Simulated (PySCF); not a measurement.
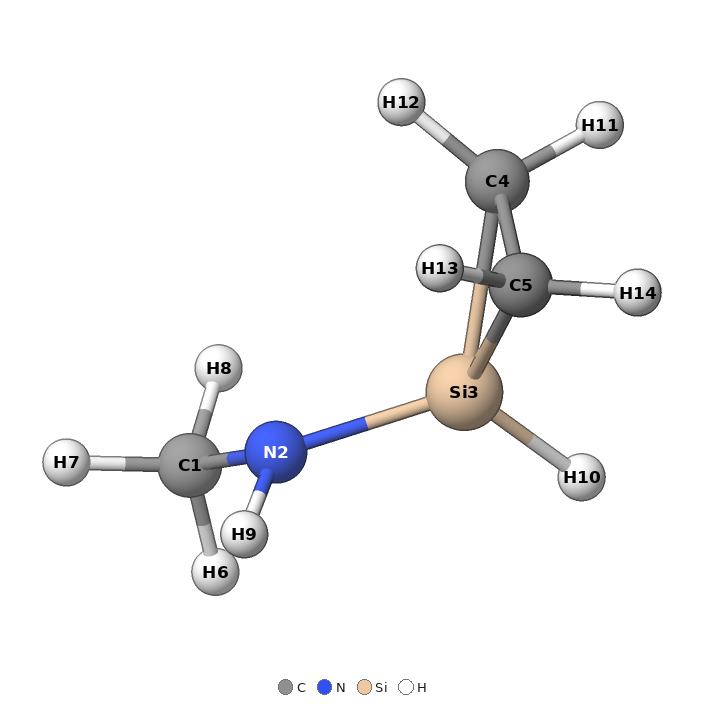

The geometry was computed by an optimisation with GFN2-xTB. No frequency run is at hand to confirm it as a minimum. Method: B3LYP/pcJ-1 indirect spin-spin coupling, non-relativistic, gas phase (PySCF 2.14.0). Isotopes: 13C, 1H, 15N, 29Si.

Give the spin–spin coupling constants of these pairs, with the number of bonds between them: Si3/C4, N2/H8, N2/H10, Si3/H14, N2/H11, N2/H12, Si3/H8.

| pair | bonds apart | J (Hz) |
| --- | --- | --- |
| Si3, C4 | 1 | −32.9 |
| N2, H8 | 2 | −1.8 |
| N2, H10 | 2 | −3.9 |
| Si3, H14 | 2 | 3.1 |
| N2, H11 | 3 | −0.9 |
| N2, H12 | 3 | −0.9 |
| Si3, H8 | 3 | −3.7 |

The geometry is semi-empirical. Around Si such bond lengths and angles can be off by a tenth of an ångström or more and by several degrees, and values that hang on the shape move with them.

Time and hardware: the B3LYP/pcJ-1 indirect spin-spin coupling run behind this (14 atoms in its input) took 36 s (wall time) on one thread of Arm Neoverse V1, with a peak memory of 0.91 GiB. The host was shared with other jobs, which can slow a run.
